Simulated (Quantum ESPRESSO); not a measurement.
# MnIr: turning two sublattices against each other

Aim: the energy of MnIr as two sets of moments turn from parallel to opposed.

Program: Quantum ESPRESSO 7.5. Level of theory: LDA; plane waves with GBRV 1.5 LDA potentials, no spin-orbit coupling. Results are calculated unless marked as measured.

## 1. Set-up

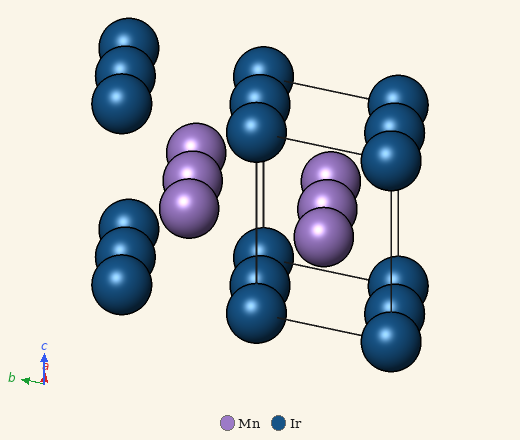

The cell as given, from a free direction (manganese light purple, iridium blue). 1×2×1 cells are drawn. Some periodic images of atoms are drawn too.

The cell comes from the Crystallography Open Database.

## 2. The collinear order that defines the sublattices

Typed as antiferro q=(1/2,1/2,0) +-. The wavevector q is in fractions of the reciprocal vectors of the crystal's primitive cell, as the cells of these inputs are built from it; moments change sign between cells as cos(2π q·R).

Input file pw.in:

```
&CONTROL
  calculation = 'scf'
  prefix = 'pwscf'
  outdir = './tmp'
  pseudo_dir = './pseudo'
  disk_io = 'nowf'
/
&SYSTEM
  ibrav = 0
  nat = 4
  ntyp = 3
  ecutwfc = 34
  ecutrho = 238
  nbnd = 39
  occupations = 'smearing'
  smearing = 'fd'
  degauss = 0.00999582
  nspin = 2
  starting_magnetization(1) = 0.2333
  starting_magnetization(2) = -0.2333
  starting_magnetization(3) = 0
/
&ELECTRONS
  conv_thr = 4d-08
  electron_maxstep = 150
  mixing_beta = 0.3
/
ATOMIC_SPECIES
Mn1    54.9380 mn_lda_v1.5.uspp.F.UPF
Mn2    54.9380 mn_lda_v1.5.uspp.F.UPF
Ir    192.2170 ir_lda_v1.2.uspp.F.UPF
CELL_PARAMETERS bohr
  10.3023961929    0.0000000000    0.0000000000
   5.1511980965    5.1511980965    0.0000000000
   0.0000000000    0.0000000000    6.8842722720
ATOMIC_POSITIONS crystal
Mn1     0.0000000000    0.5000000000    0.5000000000
Mn2     0.5000000000    0.5000000000    0.5000000000
Ir      0.0000000000    0.0000000000    0.0000000000
Ir      0.5000000000    0.0000000000    0.0000000000
K_POINTS automatic
3 6 6 0 0 0
```

The run is started by

```
OMP_NUM_THREADS=1 mpirun -n 4 pw.x -nk 4 -in pw.in > pw.out
```

Log:

```text
Program PWSCF v.7.5 starts

     Message from routine setup:
     using ibrav=0 with symmetry is DISCOURAGED, use correct ibrav instead

     K-points division:     npool     =       4
     Subspace diagonalization in iterative solution of the eigenvalue problem:

     G-vector sticks info
     --------------------
     sticks:   dense  smooth     PW     G-vecs:    dense   smooth      PW
     Sum         997     577    193                22661     9785    1895

     Using Slab Decomposition

     bravais-lattice index     =            0
     lattice parameter (alat)  =      10.3024  a.u.
     unit-cell volume          =     365.3462 (a.u.)^3
     number of atoms/cell      =            4
     number of atomic types    =            3
     number of electrons       =        60.00
     number of Kohn-Sham states=           39
     kinetic-energy cutoff     =      34.0000  Ry
     charge density cutoff     =     238.0000  Ry
     scf convergence threshold =      4.0E-08
     mixing beta               =       0.3000
     number of iterations used =            8  plain     mixing
     Exchange-correlation= SLA  PZ   NOGX NOGC
                           (   1   1   0   0   0   0   0)

     celldm(1)=  10.302396  celldm(2)=   0.000000  celldm(3)=   0.000000
     celldm(4)=   0.000000  celldm(5)=   0.000000  celldm(6)=   0.000000

     crystal axes: (cart. coord. in units of alat)
               a(1) = (   1.000000   0.000000   0.000000 )
               a(2) = (   0.500000   0.500000   0.000000 )
               a(3) = (   0.000000   0.000000   0.668220 )

     reciprocal axes: (cart. coord. in units 2 pi/alat)
               b(1) = (  1.000000 -1.000000  0.000000 )
               b(2) = (  0.000000  2.000000  0.000000 )
               b(3) = (  0.000000  0.000000  1.496512 )

     PseudoPot. # 1 for Mn read from file:
     mn_lda_v1.5.uspp.F.UPF
     Pseudo is Ultrasoft + core correction, Zval = 15.0
     Generated by new atomic code, or converted to UPF format
     Using radial grid of  859 points,  6 beta functions with:
                l(1) =   0
                l(2) =   0
                l(3) =   1
                l(4) =   1
                l(5) =   2
                l(6) =   2
     Q(r) pseudized with  8 coefficients,  rinner =    0.950   0.950   0.950
                                                       0.950   0.950

     PseudoPot. # 2 for Mn read from file:
     mn_lda_v1.5.uspp.F.UPF
     Pseudo is Ultrasoft + core correction, Zval = 15.0
     Generated by new atomic code, or converted to UPF format
     Using radial grid of  859 points,  6 beta functions with:
                l(1) =   0
                l(2) =   0
                l(3) =   1
                l(4) =   1
                l(5) =   2
                l(6) =   2
     Q(r) pseudized with  8 coefficients,  rinner =    0.950   0.950   0.950
                                                       0.950   0.950

     PseudoPot. # 3 for Ir read from file:
     ir_lda_v1.2.uspp.F.UPF
     Pseudo is Ultrasoft + core correction, Zval = 15.0
     Generated by new atomic code, or converted to UPF format
     Using radial grid of  983 points,  7 beta functions with:
                l(1) =   0
                l(2) =   0
                l(3) =   1
                l(4) =   1
                l(5) =   1
                l(6) =   2
                l(7) =   2
     Q(r) pseudized with  8 coefficients,  rinner =    1.400   1.400   1.400
                                                       1.400   1.400

     atomic species   valence    mass     pseudopotential
     Mn1              15.00    54.93800     Mn( 1.00)
     Mn2              15.00    54.93800     Mn( 1.00)
     Ir               15.00   192.21700     Ir( 1.00)

     Starting magnetic structure
     atomic species   magnetization
     Mn1             0.233
     Mn2            -0.233
     Ir              0.000

     16 Sym. Ops., with inversion, found ( 8 have fractional translation)

   Cartesian axes

     site n.     atom                  positions (alat units)
         1        Mn1    tau(   1) = (   0.2500000   0.2500000   0.3341102  )
         2        Mn2    tau(   2) = (   0.7500000   0.2500000   0.3341102  )
         3        Ir     tau(   3) = (   0.0000000   0.0000000   0.0000000  )
         4        Ir     tau(   4) = (   0.5000000   0.0000000   0.0000000  )

     number of k points=    24  Fermi-Dirac smearing, width (Ry)=  0.0100
                       cart. coord. in units 2pi/alat
        k(    1) = (   0.0000000   0.0000000   0.0000000), wk =   0.0092593
        k(    2) = (   0.0000000   0.0000000   0.2494187), wk =   0.0185185
        k(    3) = (   0.0000000   0.0000000   0.4988373), wk =   0.0185185
        k(    4) = (   0.0000000   0.0000000  -0.7482560), wk =   0.0092593
        k(    5) = (   0.0000000   0.3333333   0.0000000), wk =   0.0370370
        [... 19 further k-points ...]

     Dense  grid:    22661 G-vectors     FFT dimensions: (  54,  36,  36)

     Smooth grid:     9785 G-vectors     FFT dimensions: (  40,  27,  25)

     Check: negative core charge=   -0.000022
     Generating pointlists ...
     new r_m :   0.2007 (alat units)  2.0673 (a.u.) for type    1
     new r_m :   0.2007 (alat units)  2.0673 (a.u.) for type    2
     new r_m :   0.2007 (alat units)  2.0673 (a.u.) for type    3

     Initial potential from superposition of free atoms

     starting charge      57.9998, renormalised to      60.0000

     negative rho (up, down):  3.668E-01 3.668E-01
     Starting wfcs are   50 randomized atomic wfcs

     Self-consistent Calculation

     iteration #  1     ecut=    34.00 Ry     beta= 0.30
     Davidson diagonalization with overlap
     ethr =  1.00E-02,  avg # of iterations =  2.0

     negative rho (up, down):  3.326E-01 3.326E-01

     total energy              =    -785.91580902 Ry
     estimated scf accuracy    <       3.76149443 Ry

     total magnetization       =     0.00 Bohr mag/cell
     absolute magnetization    =     5.07 Bohr mag/cell

     iteration #  2     ecut=    34.00 Ry     beta= 0.30
     Davidson diagonalization with overlap
     ethr =  6.27E-03,  avg # of iterations =  2.0

     negative rho (up, down):  3.153E-01 3.153E-01

     total energy              =    -786.09731985 Ry
     estimated scf accuracy    <       0.37583897 Ry

     total magnetization       =     0.00 Bohr mag/cell
     absolute magnetization    =     5.83 Bohr mag/cell

     iteration #  3     ecut=    34.00 Ry     beta= 0.30
     Davidson diagonalization with overlap
     ethr =  6.26E-04,  avg # of iterations =  2.6

     negative rho (up, down):  3.133E-01 3.133E-01

     total energy              =    -786.17114946 Ry
     estimated scf accuracy    <       0.46232405 Ry

     total magnetization       =     0.00 Bohr mag/cell
     absolute magnetization    =     5.78 Bohr mag/cell

     [... further iterations left out ...]

     iteration # 11     ecut=    34.00 Ry     beta= 0.30
     Davidson diagonalization with overlap
     ethr =  3.39E-08,  avg # of iterations =  2.2

     negative rho (up, down):  3.059E-01 3.059E-01

     total energy              =    -786.20307875 Ry
     estimated scf accuracy    <       0.00001897 Ry

     total magnetization       =    -0.00 Bohr mag/cell
     absolute magnetization    =     5.93 Bohr mag/cell

     iteration # 12     ecut=    34.00 Ry     beta= 0.30
     Davidson diagonalization with overlap
     ethr =  3.16E-08,  avg # of iterations =  2.0

     negative rho (up, down):  3.059E-01 3.059E-01

     total energy              =    -786.20308115 Ry
     estimated scf accuracy    <       0.00000050 Ry

     total magnetization       =     0.00 Bohr mag/cell
     absolute magnetization    =     5.92 Bohr mag/cell

     iteration # 13     ecut=    34.00 Ry     beta= 0.30
     Davidson diagonalization with overlap
     ethr =  8.34E-10,  avg # of iterations =  4.6

     negative rho (up, down):  3.059E-01 3.059E-01

     total energy              =    -786.20308122 Ry
     estimated scf accuracy    <       0.00000034 Ry

     total magnetization       =     0.00 Bohr mag/cell
     absolute magnetization    =     5.92 Bohr mag/cell

     iteration # 14     ecut=    34.00 Ry     beta= 0.30
     Davidson diagonalization with overlap
     ethr =  5.71E-10,  avg # of iterations =  2.0

     negative rho (up, down):  3.059E-01 3.059E-01

     Magnetic moment per site  (integrated on atomic sphere of radius R)
     atom   1 (R=0.201)  charge= 13.6482  magn=  2.6887
     atom   2 (R=0.201)  charge= 13.6482  magn= -2.6886
     atom   3 (R=0.201)  charge= 12.5960  magn= -0.0000
     atom   4 (R=0.201)  charge= 12.5960  magn= -0.0000

     End of self-consistent calculation

     [... lines left out ...]
     the Fermi energy is    20.3230 ev

!    total energy              =    -786.20308130 Ry
     estimated scf accuracy    <          2.6E-09 Ry
     smearing contrib. (-TS)   =      -0.01106782 Ry
     internal energy E=F+TS    =    -786.19201349 Ry

     The total energy is F=E-TS. E is the sum of the following terms:
     one-electron contribution =    -198.51774583 Ry
     hartree contribution      =     142.46371798 Ry
     xc contribution           =    -152.94728719 Ry
     ewald contribution        =    -577.19069844 Ry

     total magnetization       =     0.00 Bohr mag/cell
     absolute magnetization    =     5.92 Bohr mag/cell

     convergence has been achieved in  14 iterations

=------------------------------------------------------------------------------=
   JOB DONE.
=------------------------------------------------------------------------------=
```

It took 19 s on 4 MPI ranks of Arm Neoverse V1, shared host; peak memory 0.38 GiB.

Spin moment in the atom's sphere by atom:

```
atom  spin moment in the atom's sphere (μB)
 Mn1                                   2.69
 Mn2                                  -2.69
 Ir3                                   0.00
 Ir4                                   0.00
```

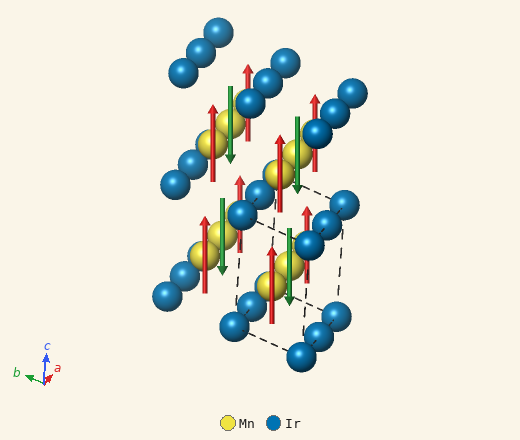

Spin moment in the atom's sphere as arrows, the longest 2.69 μB. Up and down stand for the sign. Arrows give size and sign along the axis of quantisation, drawn up and down the page. The two directions have two colours. 1×2×2 cells are drawn. Some periodic images of atoms are drawn too.

Numbers from this step:

```
smearing term TS       : 0.1506 eV
magnetization          : 0 μB
absolute magnetization : 5.922 μB
final state            : antiferromagnetic
```

## 3. The parallel state in the same cell

This run has no penalty. It is needed because the penalty of the later runs acts on every atom: an induced moment is typed with its parallel value times cos(θ/2) along z and its opposed value times sin(θ/2) along x, rounded to 0.01 μB.

Input file pw.in:

```
&CONTROL
  calculation = 'scf'
  prefix = 'pwscf'
  outdir = './tmp'
  pseudo_dir = './pseudo'
  disk_io = 'nowf'
/
&SYSTEM
  ibrav = 0
  nat = 4
  ntyp = 2
  ecutwfc = 34
  ecutrho = 238
  nbnd = 43
  occupations = 'smearing'
  smearing = 'fd'
  degauss = 0.00999582
  nspin = 2
  starting_magnetization(1) = 0.2333
  starting_magnetization(2) = 0
/
&ELECTRONS
  conv_thr = 4d-08
  electron_maxstep = 150
  mixing_beta = 0.3
/
ATOMIC_SPECIES
Mn     54.9380 mn_lda_v1.5.uspp.F.UPF
Ir    192.2170 ir_lda_v1.2.uspp.F.UPF
CELL_PARAMETERS bohr
  10.3023961929    0.0000000000    0.0000000000
   5.1511980965    5.1511980965    0.0000000000
   0.0000000000    0.0000000000    6.8842722720
ATOMIC_POSITIONS crystal
Mn      0.0000000000    0.5000000000    0.5000000000
Mn      0.5000000000    0.5000000000    0.5000000000
Ir      0.0000000000    0.0000000000    0.0000000000
Ir      0.5000000000    0.0000000000    0.0000000000
K_POINTS automatic
3 6 6 0 0 0
```

Log:

```text
     [... lines left out ...]
Program PWSCF v.7.5 starts
     [... lines left out ...]
     number of atoms/cell      =            4
     [... lines left out ...]
     number of electrons       =        60.00
     number of Kohn-Sham states=           43
     kinetic-energy cutoff     =      34.0000  Ry
     charge density cutoff     =     238.0000  Ry
     scf convergence threshold =      4.0E-08
     [... lines left out ...]
     16 Sym. Ops., with inversion, found
     [... lines left out ...]
     number of k points=    24  Fermi-Dirac smearing, width (Ry)=  0.0100
     [... lines left out ...]
     iteration # 19     ecut=    34.00 Ry     beta= 0.30
     [... lines left out ...]
     Magnetic moment per site  (integrated on atomic sphere of radius R)
     atom   1 (R=0.201)  charge= 13.6712  magn=  1.3528
     atom   2 (R=0.201)  charge= 13.6712  magn=  1.3528
     atom   3 (R=0.201)  charge= 12.5688  magn= -0.0700
     atom   4 (R=0.201)  charge= 12.5689  magn= -0.0700
     [... lines left out ...]
     the Fermi energy is    20.2306 ev
!    total energy              =    -786.15610356 Ry
     estimated scf accuracy    <       0.00000002 Ry
     smearing contrib. (-TS)   =      -0.02680200 Ry
     [... lines left out ...]
     total magnetization       =     2.60 Bohr mag/cell
     absolute magnetization    =     3.01 Bohr mag/cell
     convergence has been achieved in  19 iterations
```

Wall time 27 s (4 MPI ranks); peak memory 0.37 GiB.

Spin moment in the atom's sphere by atom:

```
atom  spin moment in the atom's sphere (μB)
 Mn1                                   1.35
 Mn2                                   1.35
 Ir3                                  -0.07
 Ir4                                  -0.07
```

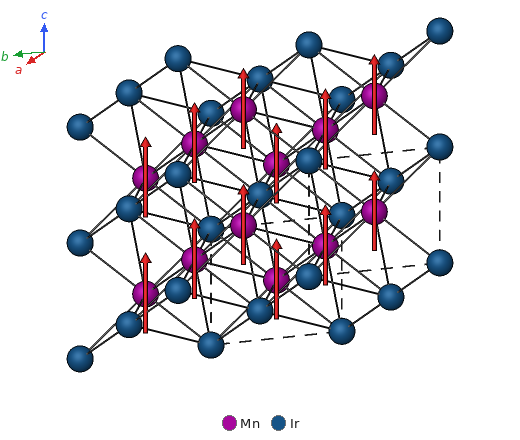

Spin moment in the atom's sphere as arrows, the longest 1.35 μB. Up and down stand for the sign. Arrows give size and sign along the axis of quantisation, drawn up and down the page. 1×2×2 cells are drawn. Some periodic images of atoms are drawn too.

Read from the output:

- smearing term TS: 0.3647 eV
- magnetization: 2.605 μB
- absolute magnetization: 3.013 μB
- final state: ferromagnetic

(Continued in part 2 of 3.)

[Logs and program files are shortened in this print: banners, set-up blocks, solver, clock and traceback lines can be left out without a mark of their own.]

[Logs are printed without paths, hosts, clocks, repeated set-up lines and the standing remarks that a program may print on its own settings, such as how far it seeks lower states.]

[Hosts, paths, dates, database ids (printed as entryN), source tags and the programs' standing remarks are cut or masked in the printed files.]

[Where a cell is said to come from a database of computed structures, the database is the Materials Project.]
